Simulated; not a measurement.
# Molecular dynamics, with input and output: CH5BCl2O (part 1 of 4)

System: CH5BCl2O.
Method: RKS PBE-D4/6-31G*.

It belongs to a series of runs on one base structure; here: dynamics from the highest image of the converged band. Figures and captions count atoms from 1; the log counts them from 0 in places.

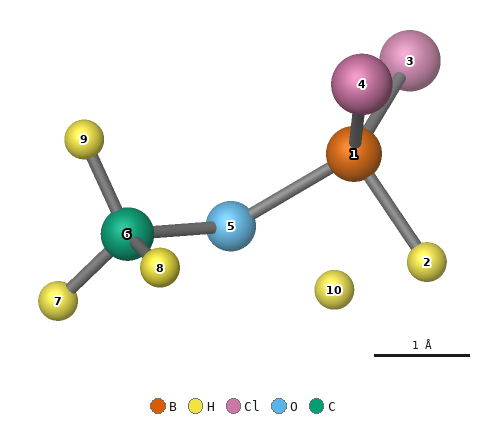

*The starting structure (ball-and-stick view, seen at a tilt; atoms are numbered from 1 in the order of the input).*

Results in brief

```csv
quantity,value
outcome,finished
mean temperature over the second half,1427 K
trajectory,"200 steps, 100 fs"
ensemble,nve
temperature in the input,100.0 K
time step,0.5 fs
potential energy (last step),−28873.4654 eV
mean-field energy (last step),−28873.2738 eV
largest force (length of the vector) (last step),2.063 eV/Å
hardware,"2 threads of Intel Xeon (Granite Rapids), 32 GiB of memory available, shared host"
wall time,2.7 min (CPU time 5.3 min)
peak memory,0.15 GiB
```

Remarks

So short a trajectory is not equilibrated.

Input file
```yaml
crystal:
  periodic: [false, false, false]
  atoms:
    - { symbol: B, position_ang: [-0.010517, -0.259397, -0.022022] }
    - { symbol: H, position_ang: [-0.05226, 0.064067, 1.312735] }
    - { symbol: Cl, position_ang: [1.347848, 0.667431, -0.748879] }
    - { symbol: Cl, position_ang: [-1.673386, 0.031846, -0.665264] }
    - { symbol: O, position_ang: [0.378509, -1.730315, 0.238252] }
    - { symbol: C, position_ang: [-0.548112, -2.801936, -0.053098] }
    - { symbol: H, position_ang: [-0.097607, -3.720626, 0.34969] }
    - { symbol: H, position_ang: [-1.53524, -2.626989, 0.405653] }
    - { symbol: H, position_ang: [-0.664856, -2.886031, -1.14422] }
    - { symbol: H, position_ang: [0.13802, -0.94615, 1.246754] }
basis:
  gaussian: { orbitals: "6-31G*" }
hamiltonian:
  xc: pbe
  dispersion: d4
md:
  timestep: 0.5
  n_steps: 200
  ensemble: nve
  temperature: 100.0
  initial_velocities: maxwell_boltzmann
  seed: 2724
```

Launch command:
```bash
dft run input.yaml --threads 2 --pin off --max-ram 3072MiB --backend cpu --events-out ev --progress --plain --runs-dir out
```

Output
```
Engine: dft, x86_64-unknown-linux-gnu
Functional definition: PBE
  parameter kappa = 0.804
  parameter beta = 0.06672455060314922
  exchange = pbe_x(kappa = kappa, mu = beta*pi^2/3)
  correlation = pbe_c(beta = beta)
1125 factors; their error is unknown
mean field evaluation 1: about -28867.8469 eV, gradient 4.3e1 eV
mean field evaluation 2: about -28856.6913 eV, gradient 8.6e1 eV
mean field evaluation 4: about -28871.8036 eV, gradient 4.0e0 eV
mean field evaluation 8: about -28871.7774 eV, gradient 2.4e-1 eV
mean field evaluation 16: about -28871.7776 eV, gradient 4.8e-5 eV
mean field -28871.77755863 eV, -1061.0182552861 hartree, gradient 4.8e-5 eV, S^2 0.000000; 0 other end points of the search recorded, 0 dependent functions left out
the calculation of the forces begins
reference -28871.77758402 eV, -1061.0182562191 hartree; 29, 29 occupied and 64, 64 virtual orbitals, 1125 factors
md step     0: t =     0.00 fs  T =   100.0 K  F+E_penalty+E_count = -28872.01032841 eV  E_kin = 0.103408 eV  conserved = -28871.90692041 eV  (28 SCF iters)
these checks for a lower state are left out or cut short: starts, cluster_reference, orbital_swaps, neighbouring_geometries, increment
1125 factors; their error is unknown
mean field -28871.77585709 eV, -1061.0181927555 hartree, gradient 1.1e-5 eV, S^2 0.000000; 0 other end points of the search recorded, 0 dependent functions left out
the calculation of the forces begins
reference -28871.77588247 eV, -1061.0181936882 hartree; 29, 29 occupied and 64, 64 virtual orbitals, 1125 factors
md step     1: t =     0.50 fs  T =    98.2 K  F+E_penalty+E_count = -28872.00840253 eV  E_kin = 0.101497 eV  conserved = -28871.90690553 eV  (31 SCF iters)
[... from here on the SCF iterations and repeated set-up lines of each step are left out, up to the last step ...]
md step     2: t =     1.00 fs  T =    92.8 K  F+E_penalty+E_count = -28872.00275318 eV  E_kin = 0.095922 eV  conserved = -28871.90683120 eV  (31 SCF iters)
md step     3: t =     1.50 fs  T =    85.0 K  F+E_penalty+E_count = -28871.99460702 eV  E_kin = 0.087889 eV  conserved = -28871.90671774 eV  (31 SCF iters)
md step     4: t =     2.00 fs  T =    76.6 K  F+E_penalty+E_count = -28871.98578807 eV  E_kin = 0.079188 eV  conserved = -28871.90660055 eV  (32 SCF iters)
md step     5: t =     2.50 fs  T =    69.3 K  F+E_penalty+E_count = -28871.97816046 eV  E_kin = 0.071642 eV  conserved = -28871.90651833 eV  (31 SCF iters)
md step     6: t =     3.00 fs  T =    64.4 K  F+E_penalty+E_count = -28871.97303900 eV  E_kin = 0.066544 eV  conserved = -28871.90649479 eV  (31 SCF iters)
md step     7: t =     3.50 fs  T =    62.2 K  F+E_penalty+E_count = -28871.97081975 eV  E_kin = 0.064290 eV  conserved = -28871.90652970 eV  (31 SCF iters)
md step     8: t =     4.00 fs  T =    62.3 K  F+E_penalty+E_count = -28871.97098067 eV  E_kin = 0.064380 eV  conserved = -28871.90660028 eV  (31 SCF iters)
md step     9: t =     4.50 fs  T =    63.6 K  F+E_penalty+E_count = -28871.97242863 eV  E_kin = 0.065755 eV  conserved = -28871.90667349 eV  (31 SCF iters)
md step    10: t =     5.00 fs  T =    65.1 K  F+E_penalty+E_count = -28871.97400963 eV  E_kin = 0.067289 eV  conserved = -28871.90672062 eV  (31 SCF iters)
md step    11: t =     5.50 fs  T =    66.0 K  F+E_penalty+E_count = -28871.97495991 eV  E_kin = 0.068233 eV  conserved = -28871.90672713 eV  (31 SCF iters)
md step    12: t =     6.00 fs  T =    66.2 K  F+E_penalty+E_count = -28871.97514819 eV  E_kin = 0.068455 eV  conserved = -28871.90669295 eV  (31 SCF iters)
md step    13: t =     6.50 fs  T =    66.2 K  F+E_penalty+E_count = -28871.97508245 eV  E_kin = 0.068453 eV  conserved = -28871.90662976 eV  (31 SCF iters)
md step    14: t =     7.00 fs  T =    66.9 K  F+E_penalty+E_count = -28871.97572938 eV  E_kin = 0.069173 eV  conserved = -28871.90655618 eV  (31 SCF iters)
md step    15: t =     7.50 fs  T =    69.4 K  F+E_penalty+E_count = -28871.97822644 eV  E_kin = 0.071735 eV  conserved = -28871.90649112 eV  (31 SCF iters)
md step    16: t =     8.00 fs  T =    74.6 K  F+E_penalty+E_count = -28871.98357784 eV  E_kin = 0.077128 eV  conserved = -28871.90645013 eV  (31 SCF iters)
md step    17: t =     8.50 fs  T =    83.1 K  F+E_penalty+E_count = -28871.99241061 eV  E_kin = 0.085970 eV  conserved = -28871.90644101 eV  (31 SCF iters)
md step    18: t =     9.00 fs  T =    95.1 K  F+E_penalty+E_count = -28872.00485285 eV  E_kin = 0.098391 eV  conserved = -28871.90646221 eV  (28 SCF iters)
md step    19: t =     9.50 fs  T =   110.3 K  F+E_penalty+E_count = -28872.02056195 eV  E_kin = 0.114059 eV  conserved = -28871.90650307 eV  (31 SCF iters)
md step    20: t =    10.00 fs  T =   128.0 K  F+E_penalty+E_count = -28872.03890060 eV  E_kin = 0.132356 eV  conserved = -28871.90654497 eV  (30 SCF iters)
md step    21: t =    10.50 fs  T =   147.6 K  F+E_penalty+E_count = -28872.05923097 eV  E_kin = 0.152664 eV  conserved = -28871.90656704 eV  (31 SCF iters)
md step    22: t =    11.00 fs  T =   168.9 K  F+E_penalty+E_count = -28872.08125243 eV  E_kin = 0.174702 eV  conserved = -28871.90655091 eV  (30 SCF iters)
md step    23: t =    11.50 fs  T =   192.2 K  F+E_penalty+E_count = -28872.10528470 eV  E_kin = 0.198787 eV  conserved = -28871.90649801 eV  (30 SCF iters, 3 dispersion substeps)
md step    24: t =    12.00 fs  T =   218.5 K  F+E_penalty+E_count = -28872.13233158 eV  E_kin = 0.225905 eV  conserved = -28871.90642664 eV  (30 SCF iters, 3 dispersion substeps)
md step    25: t =    12.50 fs  T =   248.9 K  F+E_penalty+E_count = -28872.16377572 eV  E_kin = 0.257397 eV  conserved = -28871.90637898 eV  (30 SCF iters, 3 dispersion substeps)
md step    26: t =    13.00 fs  T =   284.6 K  F+E_penalty+E_count = -28872.20066591 eV  E_kin = 0.294262 eV  conserved = -28871.90640354 eV  (30 SCF iters, 3 dispersion substeps)
md step    27: t =    13.50 fs  T =   325.3 K  F+E_penalty+E_count = -28872.24295164 eV  E_kin = 0.336429 eV  conserved = -28871.90652233 eV  (30 SCF iters, 3 dispersion substeps)
md step    28: t =    14.00 fs  T =   370.0 K  F+E_penalty+E_count = -28872.28926061 eV  E_kin = 0.382563 eV  conserved = -28871.90669781 eV  (30 SCF iters, 3 dispersion substeps)
md step    29: t =    14.50 fs  T =   416.6 K  F+E_penalty+E_count = -28872.33759063 eV  E_kin = 0.430764 eV  conserved = -28871.90682690 eV  (31 SCF iters, 3 dispersion substeps)
md step    30: t =    15.00 fs  T =   464.2 K  F+E_penalty+E_count = -28872.38684619 eV  E_kin = 0.480054 eV  conserved = -28871.90679265 eV  (29 SCF iters, 3 dispersion substeps)
md step    31: t =    15.50 fs  T =   514.3 K  F+E_penalty+E_count = -28872.43838828 eV  E_kin = 0.531803 eV  conserved = -28871.90658505 eV  (29 SCF iters, 3 dispersion substeps)
md step    32: t =    16.00 fs  T =   570.1 K  F+E_penalty+E_count = -28872.49592106 eV  E_kin = 0.589538 eV  conserved = -28871.90638314 eV  (30 SCF iters, 3 dispersion substeps)
md step    33: t =    16.50 fs  T =   634.7 K  F+E_penalty+E_count = -28872.56272711 eV  E_kin = 0.656291 eV  conserved = -28871.90643589 eV  (29 SCF iters, 3 dispersion substeps)
md step    34: t =    17.00 fs  T =   707.2 K  F+E_penalty+E_count = -28872.63809654 eV  E_kin = 0.731300 eV  conserved = -28871.90679643 eV  (29 SCF iters, 3 dispersion substeps)
md step    35: t =    17.50 fs  T =   782.7 K  F+E_penalty+E_count = -28872.71664503 eV  E_kin = 0.809407 eV  conserved = -28871.90723842 eV  (30 SCF iters, 3 dispersion substeps)
md step    36: t =    18.00 fs  T =   855.0 K  F+E_penalty+E_count = -28872.79160750 eV  E_kin = 0.884121 eV  conserved = -28871.90748606 eV  (29 SCF iters, 3 dispersion substeps)
md step    37: t =    18.50 fs  T =   920.2 K  F+E_penalty+E_count = -28872.85898192 eV  E_kin = 0.951533 eV  conserved = -28871.90744927 eV  (28 SCF iters, 3 dispersion substeps)
md step    38: t =    19.00 fs  T =   978.5 K  F+E_penalty+E_count = -28872.91910061 eV  E_kin = 1.011866 eV  conserved = -28871.90723428 eV  (29 SCF iters, 3 dispersion substeps)
md step    39: t =    19.50 fs  T =  1033.0 K  F+E_penalty+E_count = -28872.97518635 eV  E_kin = 1.068170 eV  conserved = -28871.90701596 eV  (30 SCF iters, 3 dispersion substeps)
md step    40: t =    20.00 fs  T =  1086.7 K  F+E_penalty+E_count = -28873.03066599 eV  E_kin = 1.123737 eV  conserved = -28871.90692893 eV  (29 SCF iters, 3 dispersion substeps)
md step    41: t =    20.50 fs  T =  1141.1 K  F+E_penalty+E_count = -28873.08705080 eV  E_kin = 1.180016 eV  conserved = -28871.90703434 eV  (29 SCF iters, 3 dispersion substeps)
md step    42: t =    21.00 fs  T =  1194.9 K  F+E_penalty+E_count = -28873.14299399 eV  E_kin = 1.235662 eV  conserved = -28871.90733204 eV  (29 SCF iters, 3 dispersion substeps)
md step    43: t =    21.50 fs  T =  1244.1 K  F+E_penalty+E_count = -28873.19426175 eV  E_kin = 1.286508 eV  conserved = -28871.90775384 eV  (29 SCF iters, 3 dispersion substeps)
md step    44: t =    22.00 fs  T =  1282.9 K  F+E_penalty+E_count = -28873.23475168 eV  E_kin = 1.326615 eV  conserved = -28871.90813672 eV  (30 SCF iters, 3 dispersion substeps)
md step    45: t =    22.50 fs  T =  1306.3 K  F+E_penalty+E_count = -28873.25908919 eV  E_kin = 1.350853 eV  conserved = -28871.90823605 eV  (30 SCF iters, 3 dispersion substeps)
md step    46: t =    23.00 fs  T =  1313.8 K  F+E_penalty+E_count = -28873.26640764 eV  E_kin = 1.358550 eV  conserved = -28871.90785774 eV  (30 SCF iters, 3 dispersion substeps)
md step    47: t =    23.50 fs  T =  1311.3 K  F+E_penalty+E_count = -28873.26308575 eV  E_kin = 1.355997 eV  conserved = -28871.90708860 eV  (30 SCF iters, 3 dispersion substeps)
md step    48: t =    24.00 fs  T =  1310.1 K  F+E_penalty+E_count = -28873.26109890 eV  E_kin = 1.354710 eV  conserved = -28871.90638905 eV  (30 SCF iters, 3 dispersion substeps)
md step    49: t =    24.50 fs  T =  1319.9 K  F+E_penalty+E_count = -28873.27108960 eV  E_kin = 1.364848 eV  conserved = -28871.90624162 eV  (29 SCF iters, 3 dispersion substeps)
md step    50: t =    25.00 fs  T =  1343.0 K  F+E_penalty+E_count = -28873.29540543 eV  E_kin = 1.388762 eV  conserved = -28871.90664370 eV  (30 SCF iters, 3 dispersion substeps)
md step    51: t =    25.50 fs  T =  1374.1 K  F+E_penalty+E_count = -28873.32811130 eV  E_kin = 1.420966 eV  conserved = -28871.90714526 eV  (30 SCF iters, 3 dispersion substeps)
md step    52: t =    26.00 fs  T =  1406.2 K  F+E_penalty+E_count = -28873.36147481 eV  E_kin = 1.454114 eV  conserved = -28871.90736084 eV  (30 SCF iters, 3 dispersion substeps)
md step    53: t =    26.50 fs  T =  1435.7 K  F+E_penalty+E_count = -28873.39183772 eV  E_kin = 1.484589 eV  conserved = -28871.90724842 eV  (30 SCF iters, 3 dispersion substeps)
md step    54: t =    27.00 fs  T =  1463.7 K  F+E_penalty+E_count = -28873.42057673 eV  E_kin = 1.513590 eV  conserved = -28871.90698635 eV  (30 SCF iters, 3 dispersion substeps)
md step    55: t =    27.50 fs  T =  1493.9 K  F+E_penalty+E_count = -28873.45153342 eV  E_kin = 1.544762 eV  conserved = -28871.90677103 eV  (30 SCF iters, 3 dispersion substeps)
md step    56: t =    28.00 fs  T =  1529.1 K  F+E_penalty+E_count = -28873.48792841 eV  E_kin = 1.581206 eV  conserved = -28871.90672257 eV  (28 SCF iters, 3 dispersion substeps)
md step    57: t =    28.50 fs  T =  1570.0 K  F+E_penalty+E_count = -28873.53041442 eV  E_kin = 1.623529 eV  conserved = -28871.90688504 eV  (30 SCF iters, 3 dispersion substeps)
md step    58: t =    29.00 fs  T =  1614.1 K  F+E_penalty+E_count = -28873.57636255 eV  E_kin = 1.669121 eV  conserved = -28871.90724148 eV  (30 SCF iters, 3 dispersion substeps)
md step    59: t =    29.50 fs  T =  1656.0 K  F+E_penalty+E_count = -28873.62012619 eV  E_kin = 1.712432 eV  conserved = -28871.90769371 eV  (30 SCF iters, 3 dispersion substeps)
md step    60: t =    30.00 fs  T =  1689.0 K  F+E_penalty+E_count = -28873.65463298 eV  E_kin = 1.746589 eV  conserved = -28871.90804372 eV  (30 SCF iters, 3 dispersion substeps)
md step    61: t =    30.50 fs  T =  1708.3 K  F+E_penalty+E_count = -28873.67454534 eV  E_kin = 1.766489 eV  conserved = -28871.90805627 eV  (30 SCF iters, 3 dispersion substeps)
md step    62: t =    31.00 fs  T =  1713.7 K  F+E_penalty+E_count = -28873.67977760 eV  E_kin = 1.772122 eV  conserved = -28871.90765585 eV  (30 SCF iters, 3 dispersion substeps)
md step    63: t =    31.50 fs  T =  1710.9 K  F+E_penalty+E_count = -28873.67634423 eV  E_kin = 1.769220 eV  conserved = -28871.90712414 eV  (30 SCF iters, 3 dispersion substeps)
md step    64: t =    32.00 fs  T =  1706.9 K  F+E_penalty+E_count = -28873.67199562 eV  E_kin = 1.765051 eV  conserved = -28871.90694497 eV  (29 SCF iters, 3 dispersion substeps)
md step    65: t =    32.50 fs  T =  1703.9 K  F+E_penalty+E_count = -28873.66921521 eV  E_kin = 1.761927 eV  conserved = -28871.90728870 eV  (29 SCF iters, 3 dispersion substeps)
md step    66: t =    33.00 fs  T =  1697.2 K  F+E_penalty+E_count = -28873.66282672 eV  E_kin = 1.755031 eV  conserved = -28871.90779541 eV  (29 SCF iters, 3 dispersion substeps)
md step    67: t =    33.50 fs  T =  1679.9 K  F+E_penalty+E_count = -28873.64513780 eV  E_kin = 1.737144 eV  conserved = -28871.90799394 eV  (29 SCF iters, 3 dispersion substeps)
md step    68: t =    34.00 fs  T =  1649.0 K  F+E_penalty+E_count = -28873.61289020 eV  E_kin = 1.705147 eV  conserved = -28871.90774275 eV  (29 SCF iters, 3 dispersion substeps)
md step    69: t =    34.50 fs  T =  1607.6 K  F+E_penalty+E_count = -28873.56964232 eV  E_kin = 1.662419 eV  conserved = -28871.90722303 eV  (29 SCF iters, 3 dispersion substeps)
md step    70: t =    35.00 fs  T =  1563.3 K  F+E_penalty+E_count = -28873.52324155 eV  E_kin = 1.616534 eV  conserved = -28871.90670725 eV  (29 SCF iters, 3 dispersion substeps)
md step    71: t =    35.50 fs  T =  1523.3 K  F+E_penalty+E_count = -28873.48163737 eV  E_kin = 1.575241 eV  conserved = -28871.90639625 eV  (29 SCF iters, 3 dispersion substeps)
md step    72: t =    36.00 fs  T =  1492.4 K  F+E_penalty+E_count = -28873.44966419 eV  E_kin = 1.543286 eV  conserved = -28871.90637772 eV  (29 SCF iters, 3 dispersion substeps)
md step    73: t =    36.50 fs  T =  1470.8 K  F+E_penalty+E_count = -28873.42761141 eV  E_kin = 1.520973 eV  conserved = -28871.90663866 eV  (30 SCF iters, 3 dispersion substeps)
md step    74: t =    37.00 fs  T =  1454.8 K  F+E_penalty+E_count = -28873.41140423 eV  E_kin = 1.504332 eV  conserved = -28871.90707254 eV  (30 SCF iters, 3 dispersion substeps)
md step    75: t =    37.50 fs  T =  1437.8 K  F+E_penalty+E_count = -28873.39431802 eV  E_kin = 1.486844 eV  conserved = -28871.90747371 eV  (28 SCF iters, 3 dispersion substeps)
md step    76: t =    38.00 fs  T =  1414.5 K  F+E_penalty+E_count = -28873.37028046 eV  E_kin = 1.462701 eV  conserved = -28871.90757994 eV  (29 SCF iters, 3 dispersion substeps)
md step    77: t =    38.50 fs  T =  1383.5 K  F+E_penalty+E_count = -28873.33791617 eV  E_kin = 1.430690 eV  conserved = -28871.90722666 eV  (30 SCF iters, 3 dispersion substeps)
md step    78: t =    39.00 fs  T =  1350.2 K  F+E_penalty+E_count = -28873.30280642 eV  E_kin = 1.396231 eV  conserved = -28871.90657530 eV  (30 SCF iters, 3 dispersion substeps)
md step    79: t =    39.50 fs  T =  1323.6 K  F+E_penalty+E_count = -28873.27479064 eV  E_kin = 1.368674 eV  conserved = -28871.90611695 eV  (31 SCF iters, 3 dispersion substeps)
md step    80: t =    40.00 fs  T =  1309.8 K  F+E_penalty+E_count = -28873.26070072 eV  E_kin = 1.354472 eV  conserved = -28871.90622830 eV  (31 SCF iters, 3 dispersion substeps)
md step    81: t =    40.50 fs  T =  1307.6 K  F+E_penalty+E_count = -28873.25895943 eV  E_kin = 1.352212 eV  conserved = -28871.90674724 eV  (31 SCF iters, 3 dispersion substeps)
md step    82: t =    41.00 fs  T =  1310.0 K  F+E_penalty+E_count = -28873.26184409 eV  E_kin = 1.354656 eV  conserved = -28871.90718806 eV  (30 SCF iters, 3 dispersion substeps)
md step    83: t =    41.50 fs  T =  1310.6 K  F+E_penalty+E_count = -28873.26251501 eV  E_kin = 1.355252 eV  conserved = -28871.90726296 eV  (30 SCF iters, 3 dispersion substeps)
md step    84: t =    42.00 fs  T =  1307.9 K  F+E_penalty+E_count = -28873.25950710 eV  E_kin = 1.352470 eV  conserved = -28871.90703691 eV  (30 SCF iters, 3 dispersion substeps)
md step    85: t =    42.50 fs  T =  1304.9 K  F+E_penalty+E_count = -28873.25606187 eV  E_kin = 1.349327 eV  conserved = -28871.90673448 eV  (30 SCF iters, 3 dispersion substeps)
md step    86: t =    43.00 fs  T =  1305.7 K  F+E_penalty+E_count = -28873.25679425 eV  E_kin = 1.350247 eV  conserved = -28871.90654744 eV  (31 SCF iters, 3 dispersion substeps)
md step    87: t =    43.50 fs  T =  1313.3 K  F+E_penalty+E_count = -28873.26464987 eV  E_kin = 1.358080 eV  conserved = -28871.90656964 eV  (31 SCF iters, 3 dispersion substeps)
md step    88: t =    44.00 fs  T =  1327.3 K  F+E_penalty+E_count = -28873.27934019 eV  E_kin = 1.372530 eV  conserved = -28871.90680996 eV  (31 SCF iters, 3 dispersion substeps)
md step    89: t =    44.50 fs  T =  1344.2 K  F+E_penalty+E_count = -28873.29716838 eV  E_kin = 1.389963 eV  conserved = -28871.90720538 eV  (30 SCF iters, 3 dispersion substeps)
md step    90: t =    45.00 fs  T =  1358.2 K  F+E_penalty+E_count = -28873.31205391 eV  E_kin = 1.404440 eV  conserved = -28871.90761439 eV  (30 SCF iters, 3 dispersion substeps)
md step    91: t =    45.50 fs  T =  1363.6 K  F+E_penalty+E_count = -28873.31785861 eV  E_kin = 1.410037 eV  conserved = -28871.90782149 eV  (30 SCF iters, 3 dispersion substeps)
md step    92: t =    46.00 fs  T =  1357.8 K  F+E_penalty+E_count = -28873.31175587 eV  E_kin = 1.404117 eV  conserved = -28871.90763927 eV  (30 SCF iters, 3 dispersion substeps)
md step    93: t =    46.50 fs  T =  1344.0 K  F+E_penalty+E_count = -28873.29692898 eV  E_kin = 1.389817 eV  conserved = -28871.90711234 eV  (30 SCF iters, 3 dispersion substeps)
md step    94: t =    47.00 fs  T =  1329.6 K  F+E_penalty+E_count = -28873.28156046 eV  E_kin = 1.374922 eV  conserved = -28871.90663815 eV  (28 SCF iters, 3 dispersion substeps)
md step    95: t =    47.50 fs  T =  1321.2 K  F+E_penalty+E_count = -28873.27283442 eV  E_kin = 1.366175 eV  conserved = -28871.90665956 eV  (30 SCF iters, 3 dispersion substeps)
md step    96: t =    48.00 fs  T =  1318.5 K  F+E_penalty+E_count = -28873.27058980 eV  E_kin = 1.363436 eV  conserved = -28871.90715414 eV  (30 SCF iters, 3 dispersion substeps)
md step    97: t =    48.50 fs  T =  1315.2 K  F+E_penalty+E_count = -28873.26766089 eV  E_kin = 1.360022 eV  conserved = -28871.90763930 eV  (30 SCF iters, 3 dispersion substeps)
md step    98: t =    49.00 fs  T =  1304.7 K  F+E_penalty+E_count = -28873.25681556 eV  E_kin = 1.349116 eV  conserved = -28871.90769996 eV  (30 SCF iters, 3 dispersion substeps)
```
